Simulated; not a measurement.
# Phonons of Zn-Re-Zn stack of (100) layers, part 2 of 3

The plan: relax Zn-Re-Zn stack of (100) layers, check its phonons, and, if the lattice is stable, compute its Eliashberg function and ρ(T).

DFT PBE, scalar-relativistic, plane waves, PAW.

So far: Set-up; Relaxing cell and atoms.

## 3. Relaxing tightly for phonons

Residual forces and stress shift phonon frequencies, so the cell is relaxed again, with tight thresholds and the mesh and smearing of this input.

Contents of input.yaml:

```yaml
crystal:
  lattice:
    - [2.5834675788, 0.0, 0.0]
    - [0.0, 2.5834675788, 0.0]
    - [0.0, 0.0, 31.577680479]
  atoms:
    - { symbol: Zn, position: [0.0, 0.0, 0.1675637145] }
    - { symbol: Re, position: [0.5, 0.5, 0.2357494245] }
    - { symbol: Zn, position: [0.0, 0.0, 0.3039351345] }
  periodic: [true, true, false]
kpoints:
  mp_grid: { grid: [12, 12, 1] }
hamiltonian:
  xc: pbe
scf:
  occupations: { method: methfessel_paxton, width: 0.2 }
output:
  forces: true
  stress: true
  eigenvalues: true
  write_density: true
  write_potential: true
  elf: true
  volumetric_format: npy
relax:
  adjacent_minimum: "off"
  f_tol: 0.001
  max_steps: 60
  cell: { stress_2d_tol: 0.002 }
```

On the command line:

```sh
$ dft run input.yaml --threads 8 --pin off --max-ram 16384MiB --backend cpu --events-out ev --progress --plain --runs-dir out
```

Numbers of over 12 decimals in the logs are rounded to 6 here.

The log of the run:

```text
[the first part of the log is left out]
  E_vxc        = -406.697303  (∫ρ·V_xc dr)
  E_paw        = -12309.751633  (= ΣΔE_a)
  E_vpaw       = -928.382860  (= ΣTr[D̂ρ^β])
  E_aug_tail   = -0.000835  (compensation charges beyond the density's cutoff)
  E_ewald      = 56970.665273
  E_smearing   = 0.001591  (= −TS)
  E_closure    = 0.000000  (closes the sum)
  Σ components = -17504.508255   (vs F -17504.508255, Δ=0.00e0)
[...]
--- 2D stress c σ (N/m, compression-positive) ---
        0.000965       0.000000       0.000000
        0.000000       0.000965       0.000000
        0.000000       0.000000       0.000000
  P = ½ c Tr σ = 0.0010 N/m
--- Band table (eV; the first three rows and the last of 28) ---
[...]
--- Relaxed structure (5 steps of the walk, 5 accepted, 1 SCFs on fresh bases) ---
[...]
cell:  # Å, volume = 210.6786 Å³
    - [2.582974, 0, 0]
    - [0, 2.582974, 0]
    - [0, 0, 31.577680479]
  atoms:
    - { symbol: Zn, position: [0, 0, 0.167897] }
    - { symbol: Re, position: [0.5, 0.5, 0.235749] }
    - { symbol: Zn, position: [0, 0, 0.303602] }
```

Elapsed: 8.3 s, on 8 threads of Arm Neoverse V2, shared host; peak memory 0.75 GiB; 59 s of CPU time.

Step by step:

```
step  energy less that of the first step (eV)  largest force component (eV/Å)  volume (Å³)
   1                                   0.0000                          0.0475       210.76
   2                                  -0.0004                          0.0290       210.46
   3                                  -0.0006                          0.0010       210.63
   4                                  -0.0005                          0.0003       210.66
   5                                  -0.0005                          0.0000       210.68
   6                                  -0.0005                          0.0000       210.68
```

The log counts 1 steps on a newly chosen plane-wave basis, not all of them marked here; energy and pressure can jump at such steps.

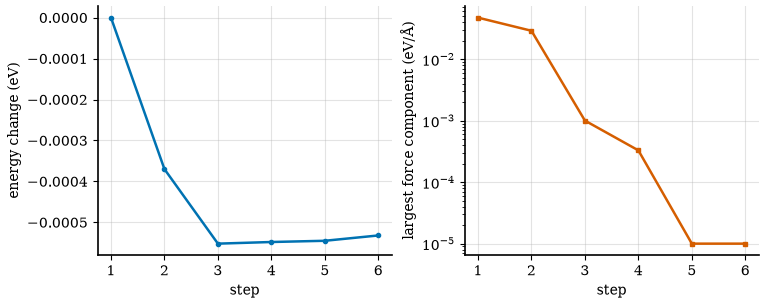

Energy and largest force along the relaxation.

| cell as run | before | after | change |
| --- | --- | --- | --- |
| a (Å) | 2.583 | 2.583 | -0.0 % |
| b (Å) | 2.583 | 2.583 | -0.0 % |

The atoms that moved most (Å, along periodic axes as changes of fractional coordinates times the final cell, across vacuum about the mean position):

```csv
atom,dx,dy,dz,length
Zn3,0.000,0.000,-0.011,0.011
Zn1,0.000,0.000,0.011,0.011
```

The relaxed structure:

```xyz
3
Lattice="2.5830 0.0000 0.0000 0.0000 2.5830 0.0000 0.0000 0.0000 31.5777" Properties=species:S:1:pos:R:3
Zn    0.0000    0.0000    5.3018
Re    1.2915    1.2915    7.4444
Zn    0.0000    0.0000    9.5870
```

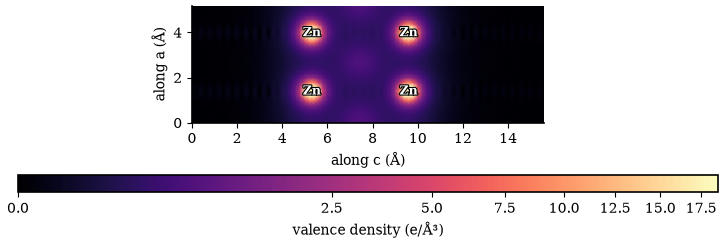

Valence density in the ca plane at fractional y = 0.000, with atoms of Zn within 0.2 Å of it. It is the smooth field of the valence electrons, not physical close to the nuclei. The map starts off the cell's origin, so that atoms lie inside it. The colour scale is stretched toward low values. The far vacuum is left out of the map.

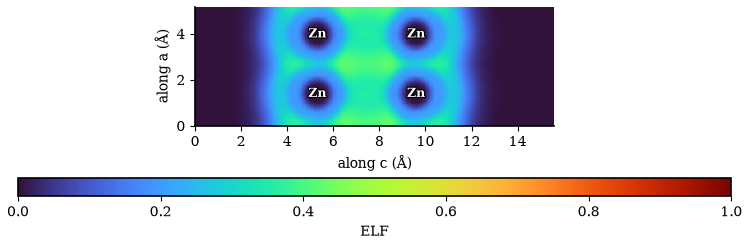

ELF in the ca plane at fractional y = 0.000, with atoms of Zn within 0.2 Å of it. It is the smooth field of the valence electrons, not physical close to the nuclei. The map starts off the cell's origin, so that atoms lie inside it. The far vacuum is left out of the map.

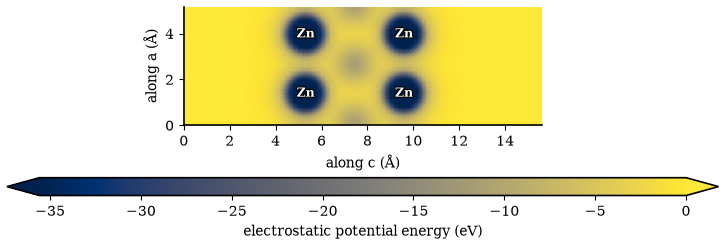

Electrostatic potential energy in the ca plane at fractional y = 0.000, with atoms of Zn within 0.2 Å of it. With pseudopotentials it is smooth inside the atoms' cores, unlike the true potential. The map starts off the cell's origin, so that atoms lie inside it. The far vacuum is left out of the map.

## 4. Phonons: q 2×2×1, k 6×6×1

Couplings are defined for a stable lattice alone, so phonons come first.

Contents of input.yaml:

```yaml
crystal:
  lattice:
    - [2.5829743333, 0.0, 0.0]
    - [0.0, 2.5829743333, 0.0]
    - [0.0, 0.0, 31.577680479]
  atoms:
    - { symbol: Zn, position: [0.0, 0.0, 0.1678969209] }
    - { symbol: Re, position: [0.5, 0.5, 0.2357494245] }
    - { symbol: Zn, position: [0.0, 0.0, 0.3036019281] }
  periodic: [true, true, false]
kpoints:
  mp_grid: { grid: [6, 6, 1] }
hamiltonian:
  xc: pbe
scf:
  occupations: { method: methfessel_paxton, width: 0.2 }
output:
  eigenvalues: true
phonons:
  method: dfpt
  qmesh: [2, 2, 1]
  temperatures: { t_max: 1000, t_step: 50 }
  qpath:
    path: [[0.0, 0.0, 0.0], [0.0, 0.5, 0.0], [0.5, 0.5, 0.0], [0.0, 0.0, 0.0]]
    npoints: 10
```

The log of the run:

```text
Warning: crystal.symmetry: narrowed to the stabiliser of the run's FFT grids — unitary ops 16 → 8. A phonons.method: dfpt run fills in the rows of the dynamical matrix that it does not solve by its symmetry operations, which is exact only for operations that map its FFT grids onto themselves: filled in by any other, the frequencies could depend on the order in which like atoms are typed, or, by more than the grids' own error, on where the crystal sits among the grids' points. Excluded: 8 operations. The run can therefore solve more perturbations, solve them on more k-points, or both, and cost more. [rest of the remark cut]
[...]
Crystal: 3 atoms, lattice volume = 210.679 Å³
Basis set: ecut = 420 eV, 4149 PW (Γ), exchange–correlation on 36×36×432 points (8 copies of the dense FFT grid, shifted against one another)
Bands: 24, of which v1, the nominal top of the filled ones, is band 20 counted from 1 (19 counted from 0)
Symmetry: 16 space group operations
k-points: 10 of 36 (irreducible under 8 space group operations)
[...]
SCF iter   1: F=—  HF=-17504.365942 eV  |F-HF|=—  |Δ(HF+E_count)|=         —  Δρ=6.39e-3  dr2=1.15e-1  ethr=1.77e-3  ⟨swp⟩=15.3  Hψ=2182  notcnv=0
[...]
SCF iter  12: F=-17504.344979 eV  HF=-17504.344979 eV  |F-HF|=5.09e-11  |Δ(HF+E_count)|=  7.24e-10  S|Δr|=    0.00e0  Δρ=5.16e-8  dr2=7.22e-12  ethr=1.00e-12  ⟨swp⟩=12.4  Hψ=2204  notcnv=0
SCF 1 converged in 12 iterations: F = -17504.344979 eV  dr2 = 7.22e-12
[...]
phonons: the bands overlap, so this run is a metal and interpolates without the dipole-dipole term. If the crystal is really an insulator or semiconductor, its LO-TO splitting is missing
NSCF: frozen V_eff on 10 k-points
WARN: eigensolver did not converge (k=0): 1 band(s) unlocked after 2 eigensolves, warm-restarted (20 sweeps on the last) at ethr=1.34e-12 eV (storage-precision floor; scheduled 1.00e-12 eV) (lowest unlocked band 23, counted from 0; max residual 1.07e-4 eV among the unlocked bands, 1.07e-4 eV over every band; other slots of this pass that fall short are told together in one closing line; warning suppressed until the next SCF loop or pass starts)
WARN: eigensolver did not converge in 4 slots of this pass, the one above among them; of largest residual over every band (k=7): 1 band(s) unlocked (lowest unlocked band 23, counted from 0; max residual 7.72e-4 eV among the unlocked bands, 7.72e-4 eV over every band); of lowest unlocked band (k=0): band 23
[...]
DFPT response loops at q = (0, 0, 0) (fractional): preconditioner auto → none (partly filled bands, converged f_vac=0.734); β = 0.50; Broyden in place of MSR1
[...]
SCF converged after 12 iterations
Stability not checked: this state was not tested for a lower state beside it, because cold or Methfessel-Paxton smearing, or corrected tetrahedra, fill the levels in a way that the test cannot read (fill_not_monotonic; see scf.lower_state_search)
Free energy (F): -17504.344979 eV
[...]
Internal energy: -17504.320068 eV  (E = F + TS)
E sigma→0 (E₀):  -17504.338751 eV
Entropy (-TS):   -0.024911 eV (-8.304 meV/atom)
Fermi energy:    -4.452656 eV
Step filling:    the computed levels leave a gap of 0.0334 eV = 0.2 smearing widths at the electron count; against every level under it full and every level over it empty, smearing changes F+E_penalty+E_count by -18.168 meV and its σ→0 estimate by -11.940 meV
[...]
--- Band table (eV; the first three rows and the last of 10) ---
  k-point 0: bands = [... 16 lower, -9.9632, -9.7873, -6.3663, -5.3742, -3.3857, -3.3857, -1.2640, -0.6254]
  k-point 1: bands = [... 16 lower, -9.6475, -8.7266, -6.0581, -5.7676, -3.2202, -2.9906, -2.3768, -0.0597]
  k-point 2: bands = [... 16 lower, -8.9930, -6.9525, -6.2143, -4.4128, -4.0722, -2.8750, -2.0292, -0.5310]
  k-point 9: bands = [... 16 lower, -7.7546, -4.5463, -2.6208, -2.6208, -0.3308, 0.0334, 0.0334, 1.3118]
--- Phonons (Γ-DFPT): 6 representative perturbations + reference (Σ response iterations 29) ---
  ASR residual: 1.599e-4 → 0.000e0 eV/Å²; symmetrization residual: 1.116e-5 eV/Å²
  The last average, over the group as it would stand without the narrowing to the FFT grids, took up to 2.418e-6 eV/Å² of the zone centre's force constants
  ASR residual per site (eV/Å²): 4.19e-5 1.60e-4 4.19e-5
  Γ frequencies (cm⁻¹): 0.00 0.00 0.00 74.03 74.03 81.83 81.83 118.52 157.40
--- Phonons (arbitrary-q DFPT): 3 irreducible q on the 2×2×1 mesh ---
  q = [0.0000, 0.0000, 0.0000] (star 1, of the zone-centre solve; hermiticity 3.19e-6, symmetrization 5.13e-12, taken by the last average 3.46e-7): -0.00 -0.00 0.00 74.03 74.03 81.83 81.83 118.52 157.40
  q = [0.0000, -0.5000, 0.0000] (star 2, 9 solved perturbations on 16 of 36 k-point pairs; hermiticity 6.49e-7, symmetrization 1.81e-10, taken by the last average 3.90e-7): -197.78 -193.98 -111.18 5.44 47.01 116.88 150.31 179.61 209.06
  q = [-0.5000, -0.5000, 0.0000] (star 1, 6 solved perturbations in 78 linear systems a pass and spin channel, the states on 16 of 36 k-point pairs; hermiticity 1.86e-7, symmetrization 1.93e-10, taken by the last average 3.15e-7): -306.21 -112.84 -112.84 113.26 117.66 183.03 183.03 190.39 190.39
  sum rule: each row above includes the acoustic sum rule's correction from the zone centre's row sums; it moved no ω² by more than (0.48 cm⁻¹)²
  mesh force constants: q→R imaginary residual 5.36e-18; ASR residual 1.599e-4 → 0.000e0 eV/Å²; symmetrization residual 5.329e-15 eV/Å²
  interpolated dispersion: 31 rows × 9 modes
  density of states and harmonic sums: on the 24×24×1 q-mesh, interpolated from the force constants of a 2×2×1 supercell (no non-analytic term)
  largest difference from the sums on the solved wave vectors: F 1.36e-1 eV, S 1.36e-4 and C_V 2.85e-5 eV/K
  zero-point energy: 0.048876 eV/cell   skipped modes (ω ≤ 0): 273, of them read as no rigid motion or as one in doubt: 270 (2.995e0 modes/cell left out, lowest -306.21 cm⁻¹)   left out of the sums: 3.33e-1 of the cell's modes: C_V's classical limit lies that fraction below 3 k_B per atom; for a crystal, a wire or a layer, F and S can be off by more, and a phonons.interpolated_qmesh denser along its periods is the remedy for the sampling
```

The job ended after 25 s (8 threads; peak memory 0.96 GiB; 2.9 min of CPU time).

The column dr2 measures how far the density is from self-consistency, as an energy; F and HF (Harris–Foulkes) agree once it is small.

This step gave:

```
share of imaginary modes in the plain interpolation between solved wavevectors : 0.3326
highest frequency, solved or plainly interpolated                              : 209.1 cm⁻¹
```

Solved on the 2×2×1 mesh alone; all other wavevectors are interpolated. The phonon branches at the labelled points (cm⁻¹):

```
point  branch 1  branch 2  branch 3  branch 4  branch 5  branch 6  branch 7  branch 8  branch 9
    Γ         0         0         0        74        74        82        82       118       157
    X      -198      -194      -111         5        47       117       150       180       209
    M      -306      -113      -113       113       118       183       183       190       190
    Γ         0         0         0        74        74        82        82       118       157
```

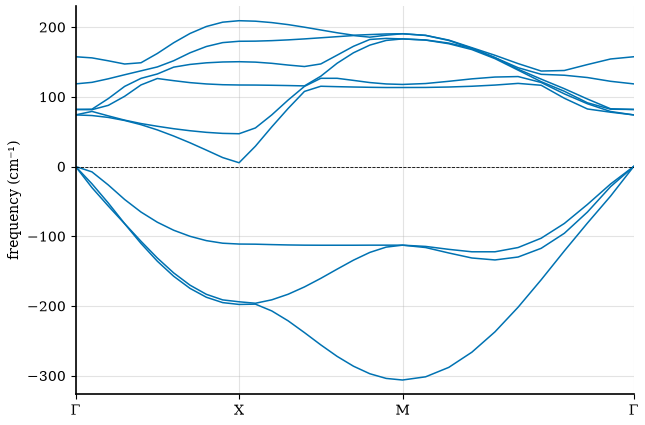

Phonon branches along the path.

Lowest modes at the softest wavevector of the mesh. The modes at q = (0.500, 0.500, 0.000) (shares of kinetic energy by element, %) (negative means imaginary):

```csv
mode,frequency (cm⁻¹),Zn %,Re %
1,-306.2,0,100
2,-112.8,4,96
3,-112.8,4,96
4,113.3,100,0
5,117.7,100,0
6,183.0,100,0
```

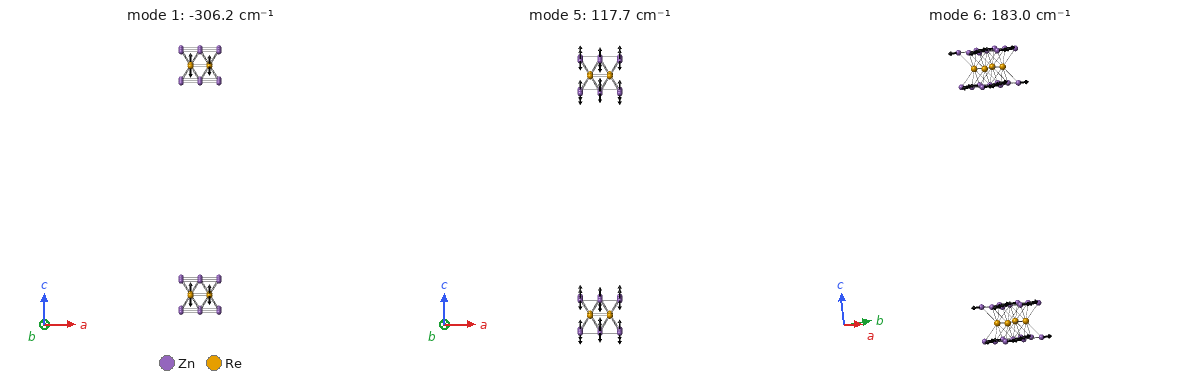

Displacement patterns of modes 1, 5 and 6 at q = (0.500, 0.500, 0.000); arrows are exaggerated. 2×2×2 cells are drawn. Some periodic images of atoms are drawn too.

Among the solved wavevectors the lowest mode, translations apart, is -306 cm⁻¹, imaginary.

(Part 2 of 3 ends here.)

[Logs are printed without paths, hosts, clocks, repeated set-up lines and the standing remarks that a program may print on its own settings, such as how far it seeks lower states.]

[Hosts, paths, dates, database ids (printed as entryN), source tags and the programs' standing remarks are cut or masked in the printed files.]
